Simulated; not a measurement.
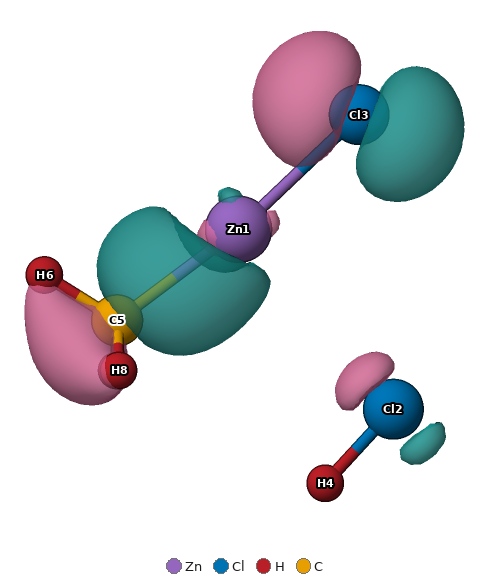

CH₃ClZn···HCl. The HOMO at ±0.15 Å⁻³ᐟ² (teal and pink are the two phases), seen across its widest extent.

The product side of a reaction path; geometry: PBE0-D4/def2-TZVP; a saddle point, not a minimum.

All numbers below come from RKS PBE0-D4/def2-TZVPP.

Input file:

```
crystal:
  periodic: [false, false, false]
  atoms:
    - {symbol: Zn, position_ang: [-0.805892, 0.641844, -0.643901]}
    - {symbol: Cl, position_ang: [-0.369332, -2.333160, -0.931840]}
    - {symbol: Cl, position_ang: [-2.311969, 0.670429, -2.131736]}
    - {symbol: H, position_ang: [0.549836, -2.434777, -0.045197]}
    - {symbol: C, position_ang: [0.534628, 0.837002, 0.733542]}
    - {symbol: H, position_ang: [0.608901, 1.873530, 1.066400]}
    - {symbol: H, position_ang: [0.281967, 0.217338, 1.596808]}
    - {symbol: H, position_ang: [1.511762, 0.527695, 0.355924]}
basis:
  gaussian: {orbitals: def2-TZVPP}
hamiltonian: {xc: pbe0, dispersion: d4}
output: {orbitals: {seedname: orbitals}}
```

Run with:

```sh
dft run in.yaml --threads 8 --pin off --events-out ev --progress --plain --max-ram 19148MiB
```

> What is the character of this orbital?

Its weight (Hirshfeld) is mainly on Cl3 (about 35 %), C5 (about 30 %) and Zn1 (about 20 %). Its energy is −8.24 eV.

Timing: the PBE0-D4/def2-TZVPP run behind this (8 atoms in its input) took 4 s of wall time on 8 threads of Intel Xeon at 2.5 GHz. The host was shared with other jobs. The program was a development build.
